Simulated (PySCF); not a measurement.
# Solver options tried on GaF⁺

The same problem is solved with other solver options, one edit a run.

Program: PySCF 2.14.0. Level of theory: method and basis as typed in the scripts. These are calculated values, not measurements.

2 further runs of the same task are left out: 2 that didn't finish.

### 1 Where the work starts

GaF⁺: 2 atoms, charge 1, spin multiplicity 2.

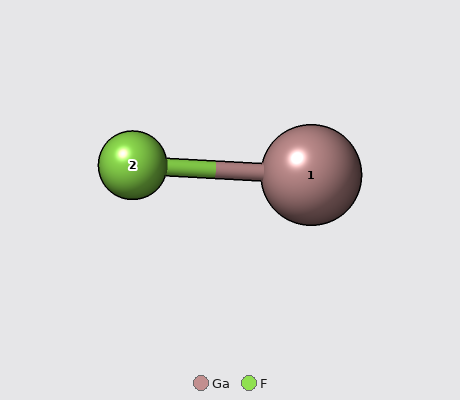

Start geometry, drawn with gallium pink, fluorine green; atoms are numbered from 1 in the order of the file.

### 2 Base script

input.py

```python
from pyscf import gto, scf, mcscf

mol = gto.M(
    atom='Ga 0 0 0; F 0 0 1.92',
    basis='jorge-dzp-dkh',
    charge=1,
    spin=1,
    verbose=4,
)
mf = scf.ROHF(mol)
mf = mf.sfx2c1e()
mf = mf.density_fit(auxbasis='def2-universal-jkfit')
mf.kernel()
mc = mcscf.CASSCF(mf, 6, 5)
mc.kernel()
mc.analyze()
mf.dip_moment()
print('orbital energies (hartree):', mf.mo_energy[..., max(0, mol.nelec[1]-3):mol.nelec[0]+3].round(4))
```

Launch:

```sh
$ OMP_NUM_THREADS=1 python input.py
```

The log of this run is left out.

It gives: E(SCF) = -2041.327381 Eh, 11 cycles, E(CAS) − E(SCF) = -0.04720 Eh.

The bond length is a typed value, not an optimised one. The dipole of an ion depends on the origin.

### 3 DIIS space 20

Edit 1 changes DIIS space: default → 20.

Edit input.py of step 2 so:

```diff
@@ -12,2 +12,3 @@
 mf = mf.density_fit(auxbasis='def2-universal-jkfit')
+mf.diis_space = 20
 mf.kernel()
```

Launch:

```sh
$ OMP_NUM_THREADS=1 python input.py
```

What it wrote:

```text
[lines on the frontier levels of each cycle are left out]
PySCF version 2.14.0

[INPUT] verbose = 4
[INPUT] num. atoms = 2
[INPUT] num. electrons = 39
[INPUT] charge = 1
[INPUT] spin (= nelec alpha-beta = 2S) = 1
[INPUT] symmetry False subgroup None
[INPUT] Mole.unit = angstrom
[INPUT] Symbol           X                Y                Z      unit          X                Y                Z       unit  Magmom
[INPUT]  1 Ga     0.000000000000   0.000000000000   0.000000000000 AA    0.000000000000   0.000000000000   0.000000000000 Bohr   0.0
[INPUT]  2 F      0.000000000000   0.000000000000   1.920000000000 AA    0.000000000000   0.000000000000   3.628274159165 Bohr   0.0

nuclear repulsion = 76.8960634618125
number of shells = 24
number of NR pGTOs = 112
number of NR cGTOs = 58
basis = jorge-dzp-dkh
ecp = {}

******** <class 'pyscf.df.df_jk.DFsfX2C1eROHF'> ********
method = DFsfX2C1eROHF
initial guess = minao
damping factor = 0
level_shift factor = 0
DIIS = <class 'pyscf.scf.diis.CDIIS'>
diis_start_cycle = 1
diis_space = 20
diis_damp = 0
SCF conv_tol = 1e-09
SCF conv_tol_grad = None
SCF max_cycles = 50
direct_scf = False
num. doubly occ = 19  num. singly occ = 1

******** <class 'pyscf.x2c.sfx2c1e.SpinFreeX2CHelper'> ********
approx = 1e
xuncontract = 1
Set gradient conv threshold to 3.16228e-05
******** <class 'pyscf.df.df.DF'> ********
auxbasis = def2-universal-jkfit
init E= -2041.29216629254
cycle= 1 E= -2041.23488835439  delta_E= 0.0573  |g|= 0.572  |ddm|= 1.14
cycle= 2 E= -2041.22719456146  delta_E= 0.00769  |g|= 0.728  |ddm|= 0.981
cycle= 3 E= -2041.3250316976  delta_E= -0.0978  |g|= 0.0436  |ddm|= 0.407
cycle= 4 E= -2041.32659875238  delta_E= -0.00157  |g|= 0.0261  |ddm|= 0.064
cycle= 5 E= -2041.32699934012  delta_E= -0.000401  |g|= 0.0115  |ddm|= 0.0287
cycle= 6 E= -2041.3272304299  delta_E= -0.000231  |g|= 0.00798  |ddm|= 0.0301
cycle= 7 E= -2041.32731688128  delta_E= -8.65e-05  |g|= 0.00514  |ddm|= 0.0179
cycle= 8 E= -2041.32737022032  delta_E= -5.33e-05  |g|= 0.00212  |ddm|= 0.0193
cycle= 9 E= -2041.32738145536  delta_E= -1.12e-05  |g|= 0.000187  |ddm|= 0.0133
cycle= 10 E= -2041.32738147853  delta_E= -2.32e-08  |g|= 2.34e-05  |ddm|= 0.000338
cycle= 11 E= -2041.32738147868  delta_E= -1.46e-10  |g|= 8.9e-06  |ddm|= 2.24e-05
Extra cycle  E= -2041.3273814787  delta_E= -2.55e-11  |g|= 5.17e-06  |ddm|= 8.06e-06
converged SCF energy = -2041.3273814787

******** <class 'pyscf.mcscf.df.DFCASSCF'> ********
CAS (3e+2e, 6o), ncore = 17, nvir = 35
max_cycle_macro = 50
max_cycle_micro = 4
conv_tol = 1e-07
conv_tol_grad = None
orbital rotation max_stepsize = 0.02
orbital rotation threshold for CI restart = 0.01
augmented hessian ah_max_cycle = 30
augmented hessian ah_conv_tol = 1e-12
augmented hessian ah_linear dependence = 1e-14
augmented hessian ah_level shift = 1e-08
augmented hessian ah_start_tol = 2.5
augmented hessian ah_start_cycle = 3
augmented hessian ah_grad_trust_region = 3
kf_trust_region = 3
kf_interval = 4
ci_response_space = 4
ci_grad_trust_region = 3
with_dep4 0
natorb = False
canonicalization = True
sorting_mo_energy = False
ao2mo_level = 2
internal_rotation = False
******** <class 'pyscf.fci.direct_spin1.FCISolver'> ********
max. cycles = 50
conv_tol = 1e-08
davidson only = False
linear dependence = 1e-12
level shift = 0.001
max iter space = 12
nroots = 1
pspace_size = 400
spin = None
DFCASCI/DFCASSCF: density fitting for JK matrix and 2e integral transformation
CASCI E = -2041.32975607395  S^2 = 0.7500000
Set conv_tol_grad to 0.000316228
macro iter   1 ( 21 JK    4 micro), CASSCF E = -2041.34751708840  dE = -1.77610144e-02  S^2 = 0.7500000
               |grad[o]|=0.0138  |grad[c]|=0.0302  |ddm|=0.0744  |maxRot[o]|= 0.31
macro iter   2 ( 21 JK    4 micro), CASSCF E = -2041.36967919327  dE = -2.21621049e-02  S^2 = 0.7500000
               |grad[o]|=0.0616  |grad[c]|=0.0262  |ddm|=0.0131  |maxRot[o]|= 0.31
macro iter   3 ( 20 JK    4 micro), CASSCF E = -2041.37451555654  dE = -4.83636328e-03  S^2 = 0.7500000
               |grad[o]|=0.0231  |grad[c]|=0.00893  |ddm|=0.0063  |maxRot[o]|=0.291
macro iter   4 ( 10 JK    4 micro), CASSCF E = -2041.37457765679  dE = -6.21002441e-05  S^2 = 0.7500000
               |grad[o]|=0.0041  |grad[c]|=0.00152  |ddm|=0.00627  |maxRot[o]|=0.0333
macro iter   5 (  9 JK    4 micro), CASSCF E = -2041.37457963351  dE = -1.97671920e-06  S^2 = 0.7500000
               |grad[o]|=0.000887  |grad[c]|=0.000361  |ddm|=0.00183  |maxRot[o]|=0.00326
macro iter   6 (  3 JK    1 micro), CASSCF E = -2041.37457970228  dE = -6.87734882e-08  S^2 = 0.7500000
               |grad[o]|=0.000218  |grad[c]|=0.000182  |ddm|=0.000205  |maxRot[o]|=0.000327
1-step CASSCF converged in   6 macro ( 84 JK  21 micro) steps
CASSCF canonicalization
Density matrix diagonal elements [1.98148132 1.98148132 0.99611295 0.0180497  0.0180497  0.00482501]
CASSCF energy = -2041.37457970228
CASCI E = -2041.37457970228  E(CI) = -10.1218085886624  S^2 = 0.7500000
Natural occ [1.9825969  1.9825969  0.99718735 0.01693412 0.01693412 0.0037506 ]
Natural orbital (expansion on meta-Lowdin AOs) in CAS space
               #1        #2        #3        #4        #5
0 Ga 1s         -0.00000   0.00000  -0.00160   0.00000  -0.00000
0 Ga 2s          0.00000  -0.00000   0.01197  -0.00000   0.00000
0 Ga 3s         -0.00000   0.00000  -0.06805   0.00000  -0.00000
0 Ga 4s          0.00000  -0.00000   0.80196  -0.00000   0.00000
0 Ga 5s         -0.00000   0.00000  -0.04561   0.00000  -0.00000
0 Ga 6s         -0.00000   0.00000  -0.00530  -0.00000   0.00000
0 Ga 7s          0.00000  -0.00000   0.01196  -0.00000   0.00000
0 Ga 8s         -0.00000   0.00000  -0.01470   0.00000  -0.00000
0 Ga 2px        -0.00001   0.00000   0.00000   0.00001  -0.00007
0 Ga 2py        -0.00000  -0.00001  -0.00000  -0.00007  -0.00001
0 Ga 2pz        -0.00000   0.00000   0.00028   0.00000  -0.00000
0 Ga 3px         0.00105  -0.00015  -0.00000  -0.00023   0.00154
0 Ga 3py         0.00015   0.00105   0.00000   0.00154   0.00023
0 Ga 3pz         0.00000  -0.00000  -0.00204  -0.00000   0.00000
0 Ga 4px         0.16655  -0.02417  -0.00000  -0.06968   0.45826
0 Ga 4py         0.02417   0.16655   0.00000   0.45826   0.06968
0 Ga 4pz         0.00000  -0.00000  -0.37676  -0.00000   0.00000
0 Ga 5px        -0.00735   0.00107   0.00000  -0.00296   0.01946
0 Ga 5py        -0.00107  -0.00735  -0.00000   0.01946   0.00296
0 Ga 5pz        -0.00000   0.00000   0.05972   0.00000  -0.00000
0 Ga 6px        -0.00271   0.00039   0.00000  -0.00023   0.00149
0 Ga 6py        -0.00039  -0.00271  -0.00000   0.00149   0.00023
0 Ga 6pz        -0.00000   0.00000   0.01781   0.00000  -0.00000
0 Ga 7px        -0.00225   0.00033   0.00000  -0.00174   0.01145
0 Ga 7py        -0.00033  -0.00225  -0.00000   0.01145   0.00174
0 Ga 7pz        -0.00000   0.00000   0.02140   0.00000  -0.00000
0 Ga 3dxy        0.00000   0.00000  -0.00000   0.00000   0.00000
0 Ga 3dyz       -0.00136  -0.00940  -0.00000  -0.00035  -0.00005
0 Ga 3dz^2       0.00000  -0.00000   0.02883  -0.00000   0.00000
0 Ga 3dxz       -0.00940   0.00136   0.00000   0.00005  -0.00035
0 Ga 3dx2-y2     0.00000  -0.00000  -0.00000  -0.00000   0.00000
0 Ga 4dxy        0.00000   0.00000   0.00000   0.00000   0.00000
0 Ga 4dyz        0.00204   0.01408   0.00000   0.06716   0.01021
0 Ga 4dz^2       0.00000  -0.00000  -0.01233  -0.00000   0.00000
0 Ga 4dxz        0.01408  -0.00204  -0.00000  -0.01021   0.06716
0 Ga 4dx2-y2     0.00000  -0.00000   0.00000  -0.00000   0.00000
0 Ga 4f-3       -0.00000  -0.00000   0.00000   0.00000  -0.00000
0 Ga 4f-2       -0.00000  -0.00000  -0.00000  -0.00000  -0.00000
0 Ga 4f-1        0.00009   0.00061   0.00000   0.00336   0.00051
0 Ga 4f+0        0.00000  -0.00000  -0.00086  -0.00000   0.00000
0 Ga 4f+1        0.00061  -0.00009  -0.00000  -0.00051   0.00336
0 Ga 4f+2       -0.00000  -0.00000   0.00000   0.00000  -0.00000
0 Ga 4f+3       -0.00000   0.00000   0.00000  -0.00000  -0.00000
1 F 1s          -0.00000   0.00000   0.00008  -0.00000   0.00000
1 F 2s           0.00000  -0.00000   0.02449  -0.00000   0.00000
1 F 3s           0.00000  -0.00000   0.01076  -0.00000   0.00000
1 F 4s          -0.00000   0.00000  -0.00247   0.00000  -0.00000
1 F 2px          0.97504  -0.14148  -0.00000   0.01487  -0.09780
1 F 2py          0.14148   0.97504   0.00000  -0.09780  -0.01487
1 F 2pz         -0.00000   0.00000   0.44833  -0.00000   0.00000
1 F 3px          0.02108  -0.00306   0.00000  -0.13193   0.86764
1 F 3py          0.00306   0.02108  -0.00000   0.86764   0.13193
1 F 3pz         -0.00000   0.00000   0.02374   0.00000  -0.00000
1 F 3dxy         0.00000   0.00000  -0.00000   0.00000   0.00000
1 F 3dyz        -0.00167  -0.01149  -0.00000   0.00243   0.00037
1 F 3dz^2        0.00000  -0.00000  -0.00746   0.00000  -0.00000
1 F 3dxz        -0.01149   0.00167   0.00000  -0.00037   0.00243
1 F 3dx2-y2      0.00000  -0.00000   0.00000  -0.00000   0.00000
               #6
0 Ga 1s         -0.00027
0 Ga 2s          0.00220
0 Ga 3s         -0.01100
0 Ga 4s          0.18257
0 Ga 5s         -0.07309
0 Ga 6s          0.00843
0 Ga 7s          0.03418
0 Ga 8s         -0.00980
0 Ga 2px         0.00000
0 Ga 2py        -0.00000
0 Ga 2pz        -0.00021
0 Ga 3px        -0.00000
0 Ga 3py         0.00000
0 Ga 3pz         0.00069
0 Ga 4px        -0.00000
0 Ga 4py         0.00000
0 Ga 4pz         0.65529
0 Ga 5px         0.00000
0 Ga 5py        -0.00000
0 Ga 5pz        -0.18559
0 Ga 6px         0.00000
0 Ga 6py        -0.00000
0 Ga 6pz        -0.03817
0 Ga 7px         0.00000
0 Ga 7py        -0.00000
0 Ga 7pz        -0.08329
0 Ga 3dxy       -0.00000
0 Ga 3dyz        0.00000
0 Ga 3dz^2       0.01826
0 Ga 3dxz       -0.00000
0 Ga 3dx2-y2    -0.00000
0 Ga 4dxy       -0.00000
0 Ga 4dyz        0.00000
0 Ga 4dz^2       0.09537
0 Ga 4dxz       -0.00000
0 Ga 4dx2-y2    -0.00000
0 Ga 4f-3        0.00000
0 Ga 4f-2       -0.00000
0 Ga 4f-1        0.00000
0 Ga 4f+0        0.00399
0 Ga 4f+1       -0.00000
0 Ga 4f+2       -0.00000
0 Ga 4f+3        0.00000
1 F 1s           0.00025
1 F 2s           0.16839
1 F 3s          -0.01669
1 F 4s           0.00817
1 F 2px          0.00000
1 F 2py         -0.00000
1 F 2pz          0.26962
1 F 3px         -0.00000
1 F 3py          0.00000
1 F 3pz         -0.61337
1 F 3dxy        -0.00000
1 F 3dyz         0.00000
1 F 3dz^2        0.02369
1 F 3dxz        -0.00000
1 F 3dx2-y2      0.00000
<mo_coeff-mcscf|mo_coeff-hf>  1      1        1.00000000
<mo_coeff-mcscf|mo_coeff-hf>  2      2        1.00000000
<mo_coeff-mcscf|mo_coeff-hf>  3      3        0.99998267
<mo_coeff-mcscf|mo_coeff-hf>  4      4        0.99998267
<mo_coeff-mcscf|mo_coeff-hf>  5      5        1.00000000
<mo_coeff-mcscf|mo_coeff-hf>  6      6        1.00000000
<mo_coeff-mcscf|mo_coeff-hf>  7      7        0.99999998
<mo_coeff-mcscf|mo_coeff-hf>  8      8        0.99998223
<mo_coeff-mcscf|mo_coeff-hf>  9      9        0.99998223
<mo_coeff-mcscf|mo_coeff-hf>  10     10       0.99999994
<mo_coeff-mcscf|mo_coeff-hf>  11     11       0.99977465
<mo_coeff-mcscf|mo_coeff-hf>  12     12       0.99999926
<mo_coeff-mcscf|mo_coeff-hf>  13     13       0.99999926
<mo_coeff-mcscf|mo_coeff-hf>  14     14       0.99995346
<mo_coeff-mcscf|mo_coeff-hf>  15     15       0.99995346
<mo_coeff-mcscf|mo_coeff-hf>  16     16       0.99979263
<mo_coeff-mcscf|mo_coeff-hf>  17     17       0.99910086
<mo_coeff-mcscf|mo_coeff-hf>  18     18       0.99975537
<mo_coeff-mcscf|mo_coeff-hf>  19     19       0.99975537
<mo_coeff-mcscf|mo_coeff-hf>  20     20       0.99902815
<mo_coeff-mcscf|mo_coeff-hf>  21     21       0.43282450
<mo_coeff-mcscf|mo_coeff-hf>  21     28       0.66947383
<mo_coeff-mcscf|mo_coeff-hf>  21     29      -0.58991456
<mo_coeff-mcscf|mo_coeff-hf>  22     22       0.43282450
<mo_coeff-mcscf|mo_coeff-hf>  22     28       0.58991456
<mo_coeff-mcscf|mo_coeff-hf>  22     29       0.66947383
<mo_coeff-mcscf|mo_coeff-hf>  23     23       0.63793031
<mo_coeff-mcscf|mo_coeff-hf>  23     27       0.48257513
<mo_coeff-mcscf|mo_coeff-hf>  23     30      -0.56784399
<mo_coeff-mcscf|mo_coeff-hf>  24     21      -0.81248973
<mo_coeff-mcscf|mo_coeff-hf>  24     28       0.41506908
<mo_coeff-mcscf|mo_coeff-hf>  25     22      -0.81248973
<mo_coeff-mcscf|mo_coeff-hf>  25     29       0.41506908
<mo_coeff-mcscf|mo_coeff-hf>  26     24       0.97036292
<mo_coeff-mcscf|mo_coeff-hf>  27     23      -0.67904614
<mo_coeff-mcscf|mo_coeff-hf>  27     27       0.66263569
<mo_coeff-mcscf|mo_coeff-hf>  28     25       0.99930961
<mo_coeff-mcscf|mo_coeff-hf>  29     26       0.99930961
<mo_coeff-mcscf|mo_coeff-hf>  30     27       0.56182433
<mo_coeff-mcscf|mo_coeff-hf>  30     30       0.77508317
<mo_coeff-mcscf|mo_coeff-hf>  31     31       0.98794847
<mo_coeff-mcscf|mo_coeff-hf>  32     32       0.99999862
<mo_coeff-mcscf|mo_coeff-hf>  33     33       0.99999862
<mo_coeff-mcscf|mo_coeff-hf>  34     34       0.98926387
<mo_coeff-mcscf|mo_coeff-hf>  35     35       0.98926387
<mo_coeff-mcscf|mo_coeff-hf>  36     36       0.99269846
<mo_coeff-mcscf|mo_coeff-hf>  37     37       0.99999078
<mo_coeff-mcscf|mo_coeff-hf>  38     38       0.99999078
<mo_coeff-mcscf|mo_coeff-hf>  39     39       0.99992893
<mo_coeff-mcscf|mo_coeff-hf>  40     40       0.99992893
<mo_coeff-mcscf|mo_coeff-hf>  41     41       0.99921054
<mo_coeff-mcscf|mo_coeff-hf>  42     42       0.99996983
<mo_coeff-mcscf|mo_coeff-hf>  43     43       0.99996983
<mo_coeff-mcscf|mo_coeff-hf>  44     44       0.99999103
<mo_coeff-mcscf|mo_coeff-hf>  45     45       0.99999103
<mo_coeff-mcscf|mo_coeff-hf>  46     46       0.99998934
<mo_coeff-mcscf|mo_coeff-hf>  47     47       0.99998934
<mo_coeff-mcscf|mo_coeff-hf>  48     48       0.99999998
<mo_coeff-mcscf|mo_coeff-hf>  49     49       0.99945746
<mo_coeff-mcscf|mo_coeff-hf>  50     50       0.99945746
<mo_coeff-mcscf|mo_coeff-hf>  51     51       0.99999999
<mo_coeff-mcscf|mo_coeff-hf>  52     52       0.99999999
<mo_coeff-mcscf|mo_coeff-hf>  53     53       0.99999988
<mo_coeff-mcscf|mo_coeff-hf>  54     54       0.99932342
<mo_coeff-mcscf|mo_coeff-hf>  55     55       0.99932342
<mo_coeff-mcscf|mo_coeff-hf>  56     56       1.00000000
<mo_coeff-mcscf|mo_coeff-hf>  57     57       1.00000000
<mo_coeff-mcscf|mo_coeff-hf>  58     58       1.00000000
** Largest CI components **
  [alpha occ-orbitals] [beta occ-orbitals]            CI coefficient
  [0 1 2]              [0 1]                          -0.988772006926
 ** Mulliken pop on meta-lowdin orthogonal AOs  **
 ** Mulliken pop  **
pop of  0 Ga 1s           1.99999
pop of  0 Ga 2s           1.99981
pop of  0 Ga 3s           1.99436
pop of  0 Ga 4s           1.22876
pop of  0 Ga 5s           0.00924
pop of  0 Ga 6s           0.00006
pop of  0 Ga 7s           0.00092
pop of  0 Ga 8s           0.00072
pop of  0 Ga 2px          2.00000
pop of  0 Ga 2py          2.00000
pop of  0 Ga 2pz          2.00000
pop of  0 Ga 3px          1.99998
pop of  0 Ga 3py          1.99998
pop of  0 Ga 3pz          1.99999
pop of  0 Ga 4px          0.05985
pop of  0 Ga 4py          0.05985
pop of  0 Ga 4pz          0.25771
pop of  0 Ga 5px          0.00012
pop of  0 Ga 5py          0.00012
pop of  0 Ga 5pz          0.00761
pop of  0 Ga 6px          0.00002
pop of  0 Ga 6py          0.00002
pop of  0 Ga 6pz          0.00061
pop of  0 Ga 7px          0.00001
pop of  0 Ga 7py          0.00001
pop of  0 Ga 7pz          0.00104
pop of  0 Ga 3dxy         1.99998
pop of  0 Ga 3dyz         1.99985
pop of  0 Ga 3dz^2        1.99814
pop of  0 Ga 3dxz         1.99985
pop of  0 Ga 3dx2-y2      1.99998
pop of  0 Ga 4dxy         0.00002
pop of  0 Ga 4dyz         0.00051
pop of  0 Ga 4dz^2        0.00113
pop of  0 Ga 4dxz         0.00051
pop of  0 Ga 4dx2-y2      0.00002
pop of  0 Ga 4f-3         0.00000
pop of  0 Ga 4f-2         0.00000
pop of  0 Ga 4f-1         0.00000
pop of  0 Ga 4f+0         0.00000
pop of  0 Ga 4f+1         0.00000
pop of  0 Ga 4f+2         0.00000
pop of  0 Ga 4f+3         0.00000
pop of  1 F 1s            2.00000
pop of  1 F 2s            1.90345
pop of  1 F 3s            0.00025
pop of  1 F 4s            0.00004
pop of  1 F 2px           1.92494
pop of  1 F 2py           1.92494
pop of  1 F 2pz           1.59320
pop of  1 F 3px           0.01398
pop of  1 F 3py           0.01398
pop of  1 F 3pz           0.00316
pop of  1 F 3dxy          0.00000
pop of  1 F 3dyz          0.00027
pop of  1 F 3dz^2         0.00075
pop of  1 F 3dxz          0.00027
pop of  1 F 3dx2-y2       0.00000
 ** Mulliken atomic charges  **
charge of    0Ga =      1.37924
charge of    1F =     -0.37924
Mulliken spin population analysis on meta-Lowdin AOs:
 ** Mulliken pop on meta-lowdin orthogonal AOs  **
 ** Mulliken pop  **
pop of  0 Ga 1s           0.00000
pop of  0 Ga 2s           0.00014
pop of  0 Ga 3s           0.00461
pop of  0 Ga 4s           0.64100
pop of  0 Ga 5s           0.00209
pop of  0 Ga 6s           0.00003
pop of  0 Ga 7s           0.00015
pop of  0 Ga 8s           0.00022
pop of  0 Ga 2px         -0.00000
pop of  0 Ga 2py         -0.00000
pop of  0 Ga 2pz          0.00000
pop of  0 Ga 3px         -0.00000
pop of  0 Ga 3py         -0.00000
pop of  0 Ga 3pz          0.00000
pop of  0 Ga 4px         -0.00057
pop of  0 Ga 4py         -0.00057
pop of  0 Ga 4pz          0.14309
pop of  0 Ga 5px          0.00000
pop of  0 Ga 5py          0.00000
pop of  0 Ga 5pz          0.00367
pop of  0 Ga 6px          0.00000
pop of  0 Ga 6py          0.00000
pop of  0 Ga 6pz          0.00032
pop of  0 Ga 7px          0.00000
pop of  0 Ga 7py          0.00000
pop of  0 Ga 7pz          0.00048
pop of  0 Ga 3dxy        -0.00000
pop of  0 Ga 3dyz        -0.00000
pop of  0 Ga 3dz^2        0.00083
pop of  0 Ga 3dxz        -0.00000
pop of  0 Ga 3dx2-y2     -0.00000
pop of  0 Ga 4dxy        -0.00000
pop of  0 Ga 4dyz        -0.00001
pop of  0 Ga 4dz^2        0.00018
pop of  0 Ga 4dxz        -0.00001
pop of  0 Ga 4dx2-y2     -0.00000
pop of  0 Ga 4f-3         0.00000
pop of  0 Ga 4f-2         0.00000
pop of  0 Ga 4f-1        -0.00000
pop of  0 Ga 4f+0         0.00000
pop of  0 Ga 4f+1        -0.00000
pop of  0 Ga 4f+2         0.00000
pop of  0 Ga 4f+3         0.00000
pop of  1 F 1s            0.00000
pop of  1 F 2s            0.00068
pop of  1 F 3s            0.00012
pop of  1 F 4s            0.00001
pop of  1 F 2px           0.00088
pop of  1 F 2py           0.00088
pop of  1 F 2pz           0.20045
pop of  1 F 3px          -0.00026
pop of  1 F 3py          -0.00026
pop of  1 F 3pz           0.00176
pop of  1 F 3dxy         -0.00000
pop of  1 F 3dyz          0.00000
pop of  1 F 3dz^2         0.00006
pop of  1 F 3dxz          0.00000
pop of  1 F 3dx2-y2      -0.00000
 ** Mulliken atomic charges  **
charge of    0Ga =     30.20432
charge of    1F =      8.79568
spop of 0 Ga 1s         0.00000
spop of 0 Ga 2s         0.00014
spop of 0 Ga 3s         0.00461
spop of 0 Ga 4s         0.64100
spop of 0 Ga 5s         0.00209
spop of 0 Ga 6s         0.00003
spop of 0 Ga 7s         0.00015
spop of 0 Ga 8s         0.00022
spop of 0 Ga 2px       -0.00000
spop of 0 Ga 2py       -0.00000
spop of 0 Ga 2pz        0.00000
spop of 0 Ga 3px       -0.00000
spop of 0 Ga 3py       -0.00000
spop of 0 Ga 3pz        0.00000
spop of 0 Ga 4px       -0.00057
spop of 0 Ga 4py       -0.00057
spop of 0 Ga 4pz        0.14309
spop of 0 Ga 5px        0.00000
spop of 0 Ga 5py        0.00000
spop of 0 Ga 5pz        0.00367
spop of 0 Ga 6px        0.00000
spop of 0 Ga 6py        0.00000
spop of 0 Ga 6pz        0.00032
spop of 0 Ga 7px        0.00000
spop of 0 Ga 7py        0.00000
spop of 0 Ga 7pz        0.00048
spop of 0 Ga 3dxy      -0.00000
spop of 0 Ga 3dyz      -0.00000
spop of 0 Ga 3dz^2      0.00083
spop of 0 Ga 3dxz      -0.00000
spop of 0 Ga 3dx2-y2   -0.00000
spop of 0 Ga 4dxy      -0.00000
spop of 0 Ga 4dyz      -0.00001
spop of 0 Ga 4dz^2      0.00018
spop of 0 Ga 4dxz      -0.00001
spop of 0 Ga 4dx2-y2   -0.00000
spop of 0 Ga 4f-3       0.00000
spop of 0 Ga 4f-2       0.00000
spop of 0 Ga 4f-1      -0.00000
spop of 0 Ga 4f+0       0.00000
spop of 0 Ga 4f+1      -0.00000
spop of 0 Ga 4f+2       0.00000
spop of 0 Ga 4f+3       0.00000
spop of 1 F 1s          0.00000
spop of 1 F 2s          0.00068
spop of 1 F 3s          0.00012
spop of 1 F 4s          0.00001
spop of 1 F 2px         0.00088
spop of 1 F 2py         0.00088
spop of 1 F 2pz         0.20045
spop of 1 F 3px        -0.00026
spop of 1 F 3py        -0.00026
spop of 1 F 3pz         0.00176
spop of 1 F 3dxy       -0.00000
spop of 1 F 3dyz        0.00000
spop of 1 F 3dz^2       0.00006
spop of 1 F 3dxz        0.00000
spop of 1 F 3dx2-y2    -0.00000
Mulliken atomic spins:
spin of  0Ga =      0.79568
spin of  1F =      0.20432
Dipole moment(X, Y, Z, Debye): -0.00000, -0.00000, -3.66059
orbital energies (hartree): [-0.8396 -0.8212 -0.8212 -0.534  -0.2036 -0.2036 -0.0883]
```

Wall time 9.8 s (1 thread of Arm Neoverse V1, shared host).

Outcome: E(SCF) = -2041.327381 Eh (no change), 11 cycles, E(CAS) − E(SCF) = -0.04720 Eh.

Natural occupations of the active orbitals: 1.98, 1.98, 1.00, 0.02, 0.02, 0.00. All lie within 0.1 of a whole number.

(Continued in part 2 of 3.)
